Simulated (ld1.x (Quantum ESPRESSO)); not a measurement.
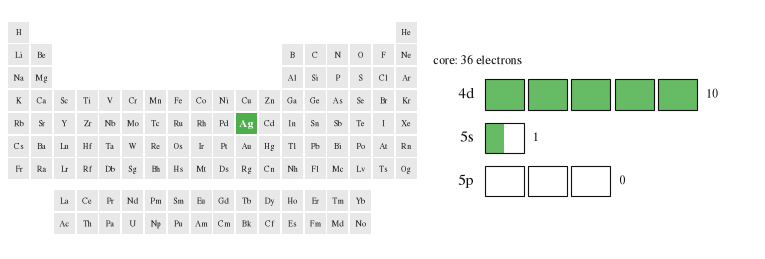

**Figure 1.** Left, the place of silver in the periodic table; right, the valence shells of the reference configuration: a box for each of the 2l + 1 orbitals, shaded by the share of the shell that is filled, with the electron count at the right.

**Pseudopotential generation for Ag (part 1 of 2)**

- system: silver (Ag, Z = 47), core [Kr], reference valence 4d10 5s1 5p0, valence charge 11.
- method: PAW potential, PBE, fully relativistic, made with ld1.x (Quantum ESPRESSO) 7.5

**Key numbers**

- outcome: generated
- configuration tests: test run stopped at test 6 of 7 (negative rho), 3 before it not solved
- density cutoff estimated by the generator: 106 Ry
- largest excitation error among the tests solved: -3.8 meV (all-electron minus pseudo) for 4d10 5s0 5p0
- range over which the phases arctan(r u′/u) at the test radius agree within 0.05 rad (a looser test near the poles than one of phase shifts): s: over the whole range computed; p1/2: up to about 2.7 Ry; p3/2: up to about 1.3 Ry; f5/2: up to about 1.9 Ry; f7/2: up to about 1.9 Ry; d3/2: not judged; d5/2: not judged
- hardware: 1 CPU thread, shared host
- wall time: 3.6 s

**Remarks**

No test for ghost states or cutoffs was run on this potential, so its soundness isn't shown.

**Input file**
```
 &input
   title='Ag', zed=47., rel=2, dft='PBE', iswitch=3,
   config='[Kr] 4d10 4f-2 5s1 5p0', rel_dist='average',
   nld=7, rlderiv=4.60, eminld=-3.0, emaxld=5.0, deld=0.02
 /
 &inputp
   pseudotype=3, lpaw=.true., tm=.true., lloc=-2, rcloc=4.20,
   nlcc=.true., rcore=1.65,
   which_augfun='PSQ', rmatch_augfun_nc=.true.,
   file_pseudopw='Ag.UPF', file_wfcaegen='ae.wfc', file_wfcncgen='nc.wfc', file_beta='beta', file_chi='chi', file_wfcusgen='us.wfc'
 /
7
5S  1  0   1.00   0.00  2.25  2.40  0.0
5S  1  0   0.00   3.10  2.25  2.40  0.0
5P  2  1   0.00   0.00  3.60  4.25  0.0
5P  2  1   0.00   0.75  3.60  4.25  0.0
4D  3  2  10.00   0.00  2.10  2.20  0.0
4D  3  2   0.00   0.50  2.10  2.20  0.0
4F  4  3  -2.00   0.40  3.25  3.90  0.0
 &test
   configts(1)='4d10 5s1 5p0'
 /
```

**Input of the test run**
```
 &input
   title='Ag', zed=47., rel=2, dft='PBE', iswitch=2,
   config='[Kr] 4d10 4f-2 5s1 5p0', rel_dist='average'
 /
 &test
   file_pseudo='Ag.UPF', nconf=8,
   configts(1)='4d10 5s1 5p0',
   configts(2)='4d10 5s0 5p0',
   configts(3)='4d9 5s0 5p0',
   configts(4)='4d8 5s0 5p0',
   configts(5)='4d10 5s0 5p1',
   configts(6)='4d7 5s0 5p0',
   configts(7)='4d9 5s1 5p0',
   configts(8)='4d9 5s1 5p1'
 /
```

Run as:
```bash
ld1.x < Ag.in > Ag.out
```

**Log**
```
     Program LD1 v.7.5

     !!!!!!!!!!!!!!!!!!! WARNING !!!!!!!!!!!!!!!!!!!!!!!
     Message from routine ld1_readin:
     US requires at least two energies per channel 4F
     !!!!!!!!!!!!!!!!!!!!!!!!!!!!!!!!!!!!!!!!!!!!!!!!!!!

     !!!!!!!!!!!!!!!!!!! WARNING !!!!!!!!!!!!!!!!!!!!!!!
     Message from routine ld1_readin:
     US requires at least two energies per channel 4F
     !!!!!!!!!!!!!!!!!!!!!!!!!!!!!!!!!!!!!!!!!!!!!!!!!!!
     --------------------------- All-electron run ----------------------------

     Ag
     dirac relativistic calculation

     atomic number is 47.00
     dft =PBE   lsd =0 sic =0 latt =0  beta=0.20 tr2=1.0E-14
     Exchange-correlation= PBE
                           (   1   4   3   4   0   0   0)
     mesh =1237 r(mesh) =  99.46963 a.u. xmin = -7.00 dx = 0.01250
     1 Ry =  13.60569312 eV, c = 137.03599908

     n l j   nl                  e(Ry)          e(Ha)          e(eV)
     Spin orbit split results
     1 0 0.5 1S 1( 2.00)     -1860.6599      -930.3300    -25315.5680
     2 0 0.5 2S 1( 2.00)      -273.8829      -136.9415     -3726.3670
     2 1 0.5 2P 1( 2.00)      -254.5090      -127.2545     -3462.7719
     2 1 1.5 2P 1( 4.00)      -241.6227      -120.8113     -3287.4438
     3 0 0.5 3S 1( 2.00)       -50.2127       -25.1064      -683.1791
     3 1 0.5 3P 1( 2.00)       -42.5076       -21.2538      -578.3449
     3 1 1.5 3P 1( 4.00)       -40.2334       -20.1167      -547.4030
     4 0 0.5 4S 1( 2.00)        -6.9819        -3.4910       -94.9941
     4 1 0.5 4P 1( 2.00)        -4.5601        -2.2801       -62.0437
     4 1 1.5 4P 1( 4.00)        -4.1864        -2.0932       -56.9595
     3 2 1.5 3D 1( 4.00)       -26.5975       -13.2988      -361.8780
     3 2 2.5 3D 1( 6.00)       -26.1396       -13.0698      -355.6473
     4 2 1.5 4D 1( 4.00)        -0.5720        -0.2860        -7.7820
     4 2 2.5 4D 1( 6.00)        -0.5310        -0.2655        -7.2253
     5 0 0.5 5S 1( 1.00)        -0.3238        -0.1619        -4.4058
     5 1 0.5 5P 1( 0.00)        -0.0598        -0.0299        -0.8141
     5 1 1.5 5P 1( 0.00)        -0.0518        -0.0259        -0.7046
     Averaged results
     1 0     1S 1( 2.00)     -1860.6599      -930.3300    -25315.5680
     2 0     2S 1( 2.00)      -273.8829      -136.9415     -3726.3670
     2 1     2P 1( 6.00)      -245.9181      -122.9591     -3345.8865
     3 0     3S 1( 2.00)       -50.2127       -25.1064      -683.1791
     3 1     3P 1( 6.00)       -40.9914       -20.4957      -557.7169
     4 0     4S 1( 2.00)        -6.9819        -3.4910       -94.9941
     4 1     4P 1( 6.00)        -4.3110        -2.1555       -58.6543
     3 2     3D 1(10.00)       -26.3228       -13.1614      -358.1396
     4 2     4D 1(10.00)        -0.5474        -0.2737        -7.4480
     5 0     5S 1( 1.00)        -0.3238        -0.1619        -4.4058
     5 1     5P 1( 0.00)        -0.0545        -0.0272        -0.7411

     final scf error:  1.4E-15 reached in  28 iterations

     Etot =  -10634.487715 Ry,   -5317.243857 Ha, -144689.576367 eV

     Ekin =   11129.560654 Ry,    5564.780327 Ha,  151425.386858 eV
     Encl =  -25790.798829 Ry,  -12895.399415 Ha, -350901.694265 eV
     Eh   =    4325.638846 Ry,    2162.819423 Ha,   58853.314706 eV
     Exc  =    -298.888387 Ry,    -149.444193 Ha,   -4066.583666 eV

     normalization and overlap integrals

     s(1S/1S) =  1.000000  <r> =   0.0311  <r2> =    0.0013  r(max) =   0.0202
     s(2S/2S) =  1.000000  <r> =   0.1345  <r2> =    0.0214  r(max) =   0.1136
     s(2P/2P) =  1.000000  <r> =   0.1141  <r2> =    0.0160  r(max) =   0.0885
     s(2P/2P) =  1.000000  <r> =   0.1192  <r2> =    0.0173  r(max) =   0.0930
     s(3S/3S) =  1.000000  <r> =   0.3683  <r2> =    0.1553  r(max) =   0.3328
     s(3P/3P) =  1.000000  <r> =   0.3600  <r2> =    0.1507  r(max) =   0.3206
     s(3P/3P) =  1.000000  <r> =   0.3709  <r2> =    0.1598  r(max) =   0.3287
     s(4S/4S) =  1.000000  <r> =   0.9121  <r2> =    0.9435  r(max) =   0.8186
     s(4P/4P) =  1.000000  <r> =   0.9797  <r2> =    1.1012  r(max) =   0.8606
     s(4P/4P) =  1.000000  <r> =   1.0114  <r2> =    1.1743  r(max) =   0.8824
     s(3D/3D) =  1.000000  <r> =   0.3437  <r2> =    0.1409  r(max) =   0.2725
     s(3D/3D) =  1.000000  <r> =   0.3472  <r2> =    0.1436  r(max) =   0.2759
     s(4D/4D) =  1.000000  <r> =   1.4025  <r2> =    2.4486  r(max) =   1.0252
     s(4D/4D) =  1.000000  <r> =   1.4290  <r2> =    2.5507  r(max) =   1.0381
     s(5S/5S) =  1.000000  <r> =   3.1662  <r2> =   11.7180  r(max) =   2.4902
     s(5P/5P) =  1.000000  <r> =   5.1650  <r2> =   32.6579  r(max) =   3.7149
     s(5P/5P) =  1.000000  <r> =   5.4395  <r2> =   36.2386  r(max) =   3.9054

     ------------------------ End of All-electron run ------------------------

     --------------------- Generating PAW atomic setup --------------------

      Generating local potential from pseudized AE potential:
      Matching radius rcloc =   4.2000
      Enforcing V''(0)=0 (lloc=-2)

      Local pseudo, rcloc= 4.157 Estimated cut-off energy=     1.87 Ry

      Computing core charge for nlcc:

       r > 1.67 : true rho core
       r < 1.67 : rho core = a sin(br)/r    a=   2.11  b=   1.65

      Integrated core pseudo-charge :   2.61

     Fully relativistic calculation: |psi|^2

     Wfc 5S LC norm =  0.99996362 SC norm =  0.00003602 missing  0.00000036
     Speed at rcutus      0.490 a.u.,  v/c =  0.003574,  (v/c)^2 =  0.00001277

     Wfc 5P LC norm =  0.99998759 SC norm =  0.00001237 missing  0.00000004
     Speed at rcutus      0.194 a.u.,  v/c =  0.001415,  (v/c)^2 =  0.00000200

     Wfc 5P LC norm =  0.99998901 SC norm =  0.00000978 missing  0.00000122
     Speed at rcutus      0.195 a.u.,  v/c =  0.001422,  (v/c)^2 =  0.00000202

     Wfc 4D LC norm =  0.99979230 SC norm =  0.00020770 missing  0.00000000
     Speed at rcutus      0.325 a.u.,  v/c =  0.002372,  (v/c)^2 =  0.00000562

     Wfc 4D LC norm =  0.99979835 SC norm =  0.00020163 missing  0.00000002
     Speed at rcutus      0.344 a.u.,  v/c =  0.002507,  (v/c)^2 =  0.00000629
      Wfc-us  5S rcutus= 2.399  Estimated cut-off energy=     7.62 Ry
      Wfc-us  5S rcutus= 2.399  Estimated cut-off energy=    14.77 Ry
      Wfc-us  5P rcutus= 4.262  Estimated cut-off energy=     4.18 Ry
      Wfc-us  5P rcutus= 4.262  Estimated cut-off energy=     4.15 Ry
      Wfc-us  5P rcutus= 4.262  Estimated cut-off energy=     8.10 Ry
      Wfc-us  5P rcutus= 4.262  Estimated cut-off energy=     7.88 Ry
      Wfc-us  4D rcutus= 2.225  Estimated cut-off energy=    23.95 Ry
      Wfc-us  4D rcutus= 2.225  Estimated cut-off energy=    23.90 Ry
      Wfc-us  4D rcutus= 2.225  Estimated cut-off energy=    41.58 Ry
      Wfc-us  4D rcutus= 2.225  Estimated cut-off energy=    41.21 Ry
      Wfc-us  4F rcutus= 3.857  Estimated cut-off energy=     9.51 Ry
      Wfc-us  4F rcutus= 3.857  Estimated cut-off energy=     9.51 Ry

     Required augmentation: PSQ   radius:    4.250000

     Q pseudized with Bessel functions
     Expected ecutrho=     105.6050 due to l1=  2   l2=  3

     Estimated PAW energy = -355.855456 Ryd

     The PAW screened D coefficients
    -0.06479     0.08452     0.00000     0.00000     0.00000     0.00000
     0.00000     0.00000     0.00000     0.00000     0.00000     0.00000
     0.08452     0.11066     0.00000     0.00000     0.00000     0.00000
     0.00000     0.00000     0.00000     0.00000     0.00000     0.00000
     0.00000     0.00000    -0.03952     0.00000    -0.05611     0.00000
     0.00000     0.00000     0.00000     0.00000     0.00000     0.00000
     0.00000     0.00000     0.00000    -0.02650     0.00000    -0.04197
     0.00000     0.00000     0.00000     0.00000     0.00000     0.00000
     0.00000     0.00000    -0.05611     0.00000    -0.14532     0.00000
     0.00000     0.00000     0.00000     0.00000     0.00000     0.00000
     0.00000     0.00000     0.00000    -0.04197     0.00000    -0.10591
     0.00000     0.00000     0.00000     0.00000     0.00000     0.00000
     0.00000     0.00000     0.00000     0.00000     0.00000     0.00000
    -2.23281     0.00000    -1.96061     0.00000     0.00000     0.00000
     0.00000     0.00000     0.00000     0.00000     0.00000     0.00000
     0.00000    -2.20748     0.00000    -1.84542     0.00000     0.00000
     0.00000     0.00000     0.00000     0.00000     0.00000     0.00000
    -1.96061     0.00000    -3.65066     0.00000     0.00000     0.00000
     0.00000     0.00000     0.00000     0.00000     0.00000     0.00000
     0.00000    -1.84542     0.00000    -3.08753     0.00000     0.00000
     0.00000     0.00000     0.00000     0.00000     0.00000     0.00000
     0.00000     0.00000     0.00000     0.00000    -0.02317     0.00000
     0.00000     0.00000     0.00000     0.00000     0.00000     0.00000
     0.00000     0.00000     0.00000     0.00000     0.00000    -0.02317

     The PAW descreened D coefficients (US)
    -0.04593     0.04480     0.00000     0.00000     0.00000     0.00000
     0.00000     0.00000     0.00000     0.00000     0.00000     0.00000
     0.04480    -0.07731     0.00000     0.00000     0.00000     0.00000
     0.00000     0.00000     0.00000     0.00000     0.00000     0.00000
     0.00000     0.00000    -0.06623     0.00000    -0.10225     0.00000
     0.00000     0.00000     0.00000     0.00000     0.00000     0.00000
     0.00000     0.00000     0.00000    -0.05970     0.00000    -0.10013
     0.00000     0.00000     0.00000     0.00000     0.00000     0.00000
     0.00000     0.00000    -0.10225     0.00000    -0.30801     0.00000
     0.00000     0.00000     0.00000     0.00000     0.00000     0.00000
     0.00000     0.00000     0.00000    -0.10013     0.00000    -0.27594
     0.00000     0.00000     0.00000     0.00000     0.00000     0.00000
     0.00000     0.00000     0.00000     0.00000     0.00000     0.00000
    -0.92190     0.00000    -1.38553     0.00000     0.00000     0.00000
     0.00000     0.00000     0.00000     0.00000     0.00000     0.00000
     0.00000    -0.91053     0.00000    -1.22156     0.00000     0.00000
     0.00000     0.00000     0.00000     0.00000     0.00000     0.00000
    -1.38553     0.00000    -3.87321     0.00000     0.00000     0.00000
     0.00000     0.00000     0.00000     0.00000     0.00000     0.00000
     0.00000    -1.22156     0.00000    -3.19910     0.00000     0.00000
     0.00000     0.00000     0.00000     0.00000     0.00000     0.00000
     0.00000     0.00000     0.00000     0.00000    -0.01031     0.00000
     0.00000     0.00000     0.00000     0.00000     0.00000     0.00000
     0.00000     0.00000     0.00000     0.00000     0.00000    -0.01032

     ------------------- End of pseudopotential generation -------------------

     --------------------------- All-electron run ----------------------------

     Ag
     dirac relativistic calculation

     atomic number is 47.00
     dft = SLA  PW   PBX  PBC   lsd =0 sic =0 latt =0  beta=0.20 tr2=1.0E-14
     Exchange-correlation=  SLA  PW   PBX  PBC
                           (   1   4   3   4   0   0   0)
     mesh =1237 r(mesh) =  99.46963 a.u. xmin = -7.00 dx = 0.01250
     1 Ry =  13.60569312 eV, c = 137.03599908

     n l j   nl                  e(Ry)          e(Ha)          e(eV)
     Spin orbit split results
     1 0 0.5 1S 1( 2.00)     -1860.6599      -930.3300    -25315.5680
     2 0 0.5 2S 1( 2.00)      -273.8829      -136.9415     -3726.3670
     2 1 0.5 2P 1( 2.00)      -254.5090      -127.2545     -3462.7719
     2 1 1.5 2P 1( 4.00)      -241.6227      -120.8113     -3287.4438
     3 0 0.5 3S 1( 2.00)       -50.2127       -25.1064      -683.1791
     3 1 0.5 3P 1( 2.00)       -42.5076       -21.2538      -578.3449
     3 1 1.5 3P 1( 4.00)       -40.2334       -20.1167      -547.4030
     4 0 0.5 4S 1( 2.00)        -6.9819        -3.4910       -94.9941
     4 1 0.5 4P 1( 2.00)        -4.5601        -2.2801       -62.0437
     4 1 1.5 4P 1( 4.00)        -4.1864        -2.0932       -56.9595
     3 2 1.5 3D 1( 4.00)       -26.5975       -13.2988      -361.8780
     3 2 2.5 3D 1( 6.00)       -26.1396       -13.0698      -355.6473
     4 2 1.5 4D 1( 4.00)        -0.5720        -0.2860        -7.7820
     4 2 2.5 4D 1( 6.00)        -0.5310        -0.2655        -7.2253
     5 0 0.5 5S 1( 1.00)        -0.3238        -0.1619        -4.4058
     5 1 0.5 5P 1( 0.00)        -0.0598        -0.0299        -0.8141
     5 1 1.5 5P 1( 0.00)        -0.0518        -0.0259        -0.7046
     Averaged results
     1 0     1S 1( 2.00)     -1860.6599      -930.3300    -25315.5680
     2 0     2S 1( 2.00)      -273.8829      -136.9415     -3726.3670
     2 1     2P 1( 6.00)      -245.9181      -122.9591     -3345.8865
     3 0     3S 1( 2.00)       -50.2127       -25.1064      -683.1791
     3 1     3P 1( 6.00)       -40.9914       -20.4957      -557.7169
     4 0     4S 1( 2.00)        -6.9819        -3.4910       -94.9941
     4 1     4P 1( 6.00)        -4.3110        -2.1555       -58.6543
     3 2     3D 1(10.00)       -26.3228       -13.1614      -358.1396
     4 2     4D 1(10.00)        -0.5474        -0.2737        -7.4480
     5 0     5S 1( 1.00)        -0.3238        -0.1619        -4.4058
     5 1     5P 1( 0.00)        -0.0545        -0.0272        -0.7411

     final scf error:  1.4E-15 reached in  28 iterations

     Etot =  -10634.487715 Ry,   -5317.243857 Ha, -144689.576367 eV

     Ekin =   11129.560654 Ry,    5564.780327 Ha,  151425.386858 eV
     Encl =  -25790.798829 Ry,  -12895.399415 Ha, -350901.694265 eV
     Eh   =    4325.638846 Ry,    2162.819423 Ha,   58853.314706 eV
     Exc  =    -298.888387 Ry,    -149.444193 Ha,   -4066.583666 eV

     normalization and overlap integrals

     s(1S/1S) =  1.000000  <r> =   0.0311  <r2> =    0.0013  r(max) =   0.0202
     s(2S/2S) =  1.000000  <r> =   0.1345  <r2> =    0.0214  r(max) =   0.1136
     s(2P/2P) =  1.000000  <r> =   0.1141  <r2> =    0.0160  r(max) =   0.0885
     s(2P/2P) =  1.000000  <r> =   0.1192  <r2> =    0.0173  r(max) =   0.0930
     s(3S/3S) =  1.000000  <r> =   0.3683  <r2> =    0.1553  r(max) =   0.3328
     s(3P/3P) =  1.000000  <r> =   0.3600  <r2> =    0.1507  r(max) =   0.3206
     s(3P/3P) =  1.000000  <r> =   0.3709  <r2> =    0.1598  r(max) =   0.3287
     s(4S/4S) =  1.000000  <r> =   0.9121  <r2> =    0.9435  r(max) =   0.8186
     s(4P/4P) =  1.000000  <r> =   0.9797  <r2> =    1.1012  r(max) =   0.8606
     s(4P/4P) =  1.000000  <r> =   1.0114  <r2> =    1.1743  r(max) =   0.8824
     s(3D/3D) =  1.000000  <r> =   0.3437  <r2> =    0.1409  r(max) =   0.2725
     s(3D/3D) =  1.000000  <r> =   0.3472  <r2> =    0.1436  r(max) =   0.2759
     s(4D/4D) =  1.000000  <r> =   1.4025  <r2> =    2.4486  r(max) =   1.0252
     s(4D/4D) =  1.000000  <r> =   1.4290  <r2> =    2.5507  r(max) =   1.0381
     s(5S/5S) =  1.000000  <r> =   3.1662  <r2> =   11.7180  r(max) =   2.4902
     s(5P/5P) =  1.000000  <r> =   5.1650  <r2> =   32.6579  r(max) =   3.7149
     s(5P/5P) =  1.000000  <r> =   5.4395  <r2> =   36.2386  r(max) =   3.9054

     ------------------------ End of All-electron run ------------------------

     Computing logarithmic derivative in   4.62336
     Computing logarithmic derivative in   4.62336
     Computing the partial wave expansion
     R is outside the sphere for l=    0 j= 0.50
     R is outside the sphere for l=    0 j= 0.50
     R is outside the sphere for l=    1 j= 0.50
     R is outside the sphere for l=    1 j= 0.50
     R is outside the sphere for l=    1 j= 1.50
     R is outside the sphere for l=    1 j= 1.50
     R is outside the sphere for l=    2 j= 1.50
     R is outside the sphere for l=    2 j= 1.50
     R is outside the sphere for l=    2 j= 2.50
     R is outside the sphere for l=    2 j= 2.50
     R is outside the sphere for l=    3 j= 2.50
     R is outside the sphere for l=    3 j= 3.50

     ---------------------- Testing the pseudopotential ----------------------

     Ag
     dirac relativistic calculation

     atomic number is 47.00   valence charge is 11.00
     dft = SLA  PW   PBX  PBC   lsd =0 sic =0 latt =0  beta=0.20 tr2=1.0E-14
     mesh =1237 r(mesh) =  99.46963 xmin = -7.00 dx = 0.01250

     n l  j  nl             e AE (Ry)       e PS (Ry)    De AE-PS (Ry)
     3 2 1.5 4D   1( 4.00)       -0.57197       -0.57197       -0.00000
     3 2 2.5 4D   1( 6.00)       -0.53105       -0.53105       -0.00000
     1 0 0.5 5S   1( 1.00)       -0.32382       -0.32382        0.00000
     2 1 0.5 5P   1( 0.00)       -0.05984       -0.05984       -0.00000
     2 1 1.5 5P   1( 0.00)       -0.05179       -0.05179        0.00000

     eps = 6.6E-15  iter =  2

     Etot =  -10634.487715 Ry,   -5317.243857 Ha, -144689.576367 eV
     Etotps =  -355.855457 Ry,    -177.927728 Ha,   -4841.660143 eV

     Ekin =     156.940954 Ry,      78.470477 Ha,    2135.290464 eV
     Encl =    -286.161416 Ry,    -143.080708 Ha,   -3893.424412 eV
     Ehrt =      72.253392 Ry,      36.126696 Ha,     983.057480 eV
     Ecxc =    -298.888387 Ry,    -149.444194 Ha,   -4066.583674 eV
     (Ecc =      -2.209608 Ry,      -1.104804 Ha,     -30.063246 eV)

     ---------------------- End of pseudopotential test ----------------------
```

**Output of the test run (extracts)**
```
     ---------------------- Testing the pseudopotential ----------------------

     Ag
     dirac relativistic calculation

     atomic number is 47.00   valence charge is 11.00
     dft =SLA  PW   PBX  PBC   lsd =0 sic =0 latt =0  beta=0.20 tr2=1.0E-14
     mesh =1237 r(mesh) =  99.46963 xmin = -7.00 dx = 0.01250

     n l  j  nl             e AE (Ry)       e PS (Ry)    De AE-PS (Ry)
     3 2 1.5 4D   1( 4.00)       -0.57197       -0.57197       -0.00000
     3 2 2.5 4D   1( 6.00)       -0.53105       -0.53105       -0.00000
     1 0 0.5 5S   1( 1.00)       -0.32382       -0.32382        0.00000
     2 1 0.5 5P   1( 0.00)       -0.05984       -0.05984       -0.00000
     2 1 1.5 5P   1( 0.00)       -0.05179       -0.05179        0.00000

     eps = 6.6E-15  iter =  2

     Etot =  -10634.487715 Ry,   -5317.243857 Ha, -144689.576367 eV
     Etotps =  -355.855457 Ry,    -177.927728 Ha,   -4841.660143 eV

     Ekin =     156.940954 Ry,      78.470477 Ha,    2135.290464 eV
     Encl =    -286.161416 Ry,    -143.080708 Ha,   -3893.424412 eV
     Ehrt =      72.253392 Ry,      36.126696 Ha,     983.057480 eV
     Ecxc =    -298.888387 Ry,    -149.444194 Ha,   -4066.583674 eV
     (Ecc =      -2.209608 Ry,      -1.104804 Ha,     -30.063246 eV)

     ---------------------- End of pseudopotential test ----------------------
```

(Continued in part 2.)
